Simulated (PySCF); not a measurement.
Run report: C6H8O2, NMR shielding calculation

C6H8O2 (2-hexen-4-olide), SMILES CC[C@@H]1C=CC(=O)O1, computed with GIAO PBE0/ANO-RCC-VDZP NMR shielding, non-relativistic, gas phase (PySCF 2.14.0).

The geometry comes from this level: GFN2-xTB. It belongs to a series of runs on one base structure; here: PBE0/ANO-RCC-VDZP; damp 0.3. Figures and captions count atoms from 1; the log counts them from 0 in places.

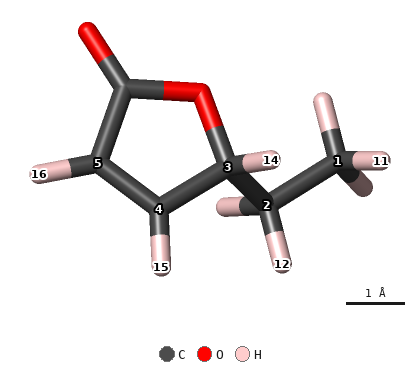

The structure as given in the input (stick view, seen at a tilt; atoms are numbered from 1 in the order of the input). Bond lengths as drawn: C–C 1.33 to 1.54 Å, C–H 1.07 to 1.10 Å and C–O 1.20 to 1.42 Å.

## Input file
```
{"job": {"kind": "nmr", "xc": "PBE0", "basis": "ANO-RCC-VDZP", "pop": true, "scf": {"damp": 0.3}}, "charge": 0, "multiplicity": 1}
C     -2.164913    -0.221177     0.749802
C     -0.952959    -0.792977     0.027092
C     -0.023022     0.325683    -0.465028
C      1.177503    -0.184965    -1.199775
C      2.276372     0.181168    -0.550749
C      1.867167     0.974790     0.632674
O      2.551790     1.492200     1.468330
O      0.516473     1.044620     0.632465
H     -1.841254     0.400209     1.580208
H     -2.788051    -1.024864     1.133081
H     -2.761525     0.387283     0.074074
H     -1.266628    -1.384357    -0.834767
H     -0.387847    -1.437785     0.702787
H     -0.601845     1.030302    -1.078035
H      1.087464    -0.764217    -2.099569
H      3.303676    -0.016967    -0.784001
```

The first line tells a small driver script what to run in PySCF; the rest is the geometry in Å.

Launch command:
```bash
OMP_NUM_THREADS=1 python <driver script> task.json out
```

## Output
```
final grid: 132640 points
cycle   1  E = -383.4104592168  dE =  1.425e+00  |g| = 8.991e-01  |ddm| = 5.610e+00
cycle   2  E = -382.9925885364  dE =  4.179e-01  |g| = 1.708e+00  |ddm| = 2.217e+00
cycle   3  E = -383.5643659408  dE = -5.718e-01  |g| = 2.711e-01  |ddm| = 1.630e+00
cycle   4  E = -383.5788772512  dE = -1.451e-02  |g| = 9.455e-02  |ddm| = 3.188e-01
cycle   5  E = -383.5803756684  dE = -1.498e-03  |g| = 3.135e-02  |ddm| = 9.409e-02
cycle   6  E = -383.5806012302  dE = -2.256e-04  |g| = 4.584e-03  |ddm| = 3.116e-02
cycle   7  E = -383.5806054494  dE = -4.219e-06  |g| = 1.393e-03  |ddm| = 4.878e-03
cycle   8  E = -383.5806059082  dE = -4.588e-07  |g| = 3.938e-04  |ddm| = 1.806e-03
cycle   9  E = -383.5806059347  dE = -2.652e-08  |g| = 2.231e-04  |ddm| = 5.689e-04
cycle  10  E = -383.5806059473  dE = -1.256e-08  |g| = 3.980e-05  |ddm| = 2.510e-04
cycle  11  E = -383.5806059476  dE = -3.752e-10  |g| = 1.340e-05  |ddm| = 5.431e-05
converged SCF energy = -383.5806059476

GIAO shielding tensors (ppm)
atom      isotropic    diamagn.    paramagn.     s11        s22        s33       span
  0 C      177.463     239.078     -61.615    165.644    175.647    191.098     25.454
  1 C      156.939     242.650     -85.711    146.091    152.569    172.156     26.065
  2 C      104.342     244.475    -140.132     84.473    102.776    125.777     41.304
  3 C       30.361     252.385    -222.024    -91.385     28.897    153.571    244.956
  4 C       64.316     252.444    -188.128    -38.077     79.057    151.967    190.043
  5 C       18.572     250.817    -232.245    -68.094     50.023     73.788    141.882
  6 O      -52.602     396.082    -448.684   -299.928   -171.886    314.008    613.936
  7 O      110.044     395.574    -285.530    -72.758    183.073    219.818    292.576
  8 H       30.103      30.295      -0.192     25.026     30.046     35.237     10.211
  9 H       30.590      28.110       2.480     26.088     27.970     37.712     11.625
 10 H       30.888      29.675       1.213     27.128     28.631     36.904      9.776
 11 H       30.030      31.663      -1.632     24.851     29.782     35.458     10.607
 12 H       30.520      32.700      -2.180     26.320     30.467     34.772      8.452
 13 H       26.949      32.398      -5.449     24.466     25.627     30.754      6.288
 14 H       24.017      32.236      -8.218     20.722     24.679     26.651      5.929
 15 H       25.335      30.766      -5.430     23.608     24.615     27.783      4.175
```

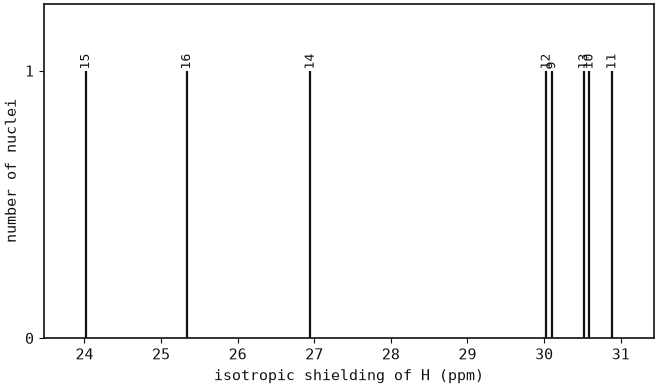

Isotropic shieldings of the hydrogen nuclei in this fixed geometry, labelled by atom number; shielding grows to the right, so chemical shift grows to the left. The least shielded is H15 (24.0 ppm), the most shielded H11 (30.9 ppm).

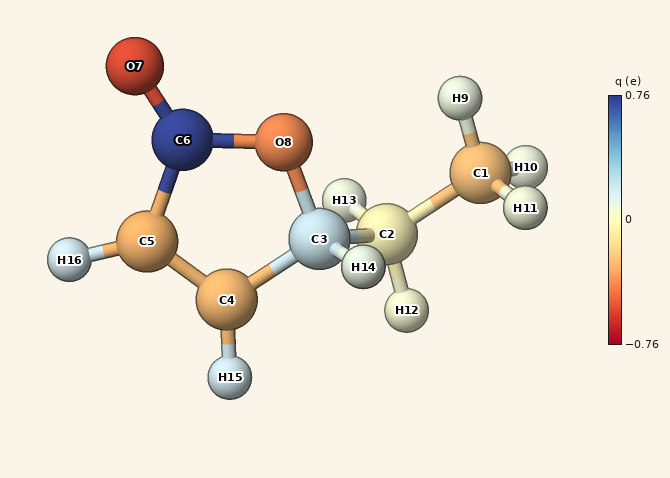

ESP-fitted charges, as the colour of each atom (ball-and-stick view, seen at a tilt; atoms are numbered from 1 in the order of the input). By element: C −0.28 to +0.72, O −0.53 to −0.39 and H +0.04 to +0.19 e.

## Results in brief

```json
{"quantity": "outcome", "value": "converged"}
{"quantity": "total energy", "value": "−383.580606 hartree"}
{"quantity": "HOMO", "value": "−7.89 eV"}
{"quantity": "LUMO", "value": "−1.21 eV"}
{"quantity": "dipole moment", "value": "5.18 D"}
{"quantity": "isotropic shielding, C", "value": "18.6 to 177.5 ppm"}
{"quantity": "isotropic shielding, O", "value": "−52.6 to 110.0 ppm"}
{"quantity": "isotropic shielding, H", "value": "24.0 to 30.9 ppm"}
{"quantity": "hardware", "value": "1 CPU thread, shared host"}
{"quantity": "wall time", "value": "2.2 min"}
{"quantity": "peak memory", "value": "0.91 GiB"}
```

## Remarks

Settings chosen away from the usual ones: PBE0/ANO-RCC-VDZP; damp 0.3.
